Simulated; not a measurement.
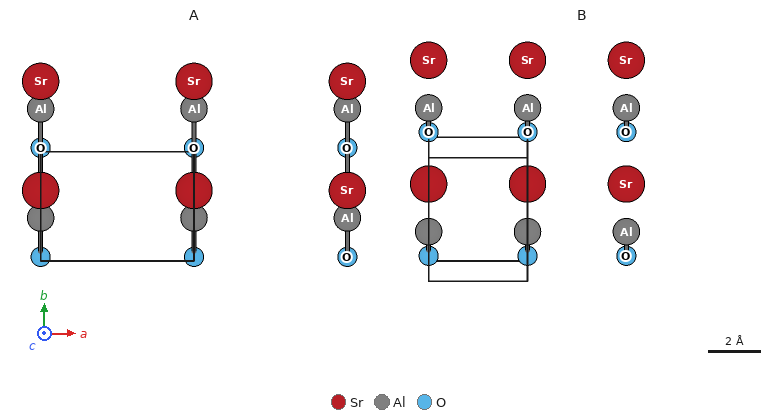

Two geometries of solid SrAlO (a generated structure, set up in Amm2) (coarse preliminary run), drawn at one scale. One is the start of a relaxation, the other its converged end. A ball-and-stick model of the cell of the calculation, repeated 2 × 2 × 1 with one cell outlined, seen along the c axis.

Theory: DFT PBE, scalar-relativistic, plane waves, PAW. (plane-wave cutoff 420 eV; k-point mesh 4 × 4 × 4; occupations gaussian; smearing width 0.1 eV; no spin polarisation; cell and atoms relaxed; force threshold 0.04 eV/Å; at most 70 steps)

Q: Which geometry has the lower energy?

A: Structure B is the relaxed one. The Al atom moves most relative to the cell: 0.80 Å along [0 −1 −1]. By element the largest moves are Al 0.80 Å, Sr 0.71 Å, O 0.09 Å. Cell: a 5.961 → 3.843 Å (−35.5 %), b = c 4.595 → 4.944 Å (+7.6 %), α 67.4° → 85.8°. Volume −19.3 %. Some distances before and after: Al–Sr 1.924 → 3.338 Å, Al–O 2.730 → 1.693 Å, O–Sr 2.681 → 3.650 Å, O–Sr 2.991 → 2.211 Å. Bonds break: O–Sr (2.68 → 3.65 Å). The space group stays Amm2 (No. 38). Over 19 accepted moves (21 points after the start) the energy falls by 8.099 eV per cell of the calculation. Largest force component: 16 eV/Å at the start, 0.014 eV/Å at the end. Pressure: 8.44 GPa at the start and 0.09 GPa at the end. The SCF was repeated twice at an unchanged geometry on a basis and grid sized afresh for the cell, which shifted the energy by 98.0 meV per cell of the calculation at most. Cost: 110 s on 1 thread of Intel(R) Xeon(R) Processor @ 2.70GHz (shared host), peak memory 0.41 GiB.
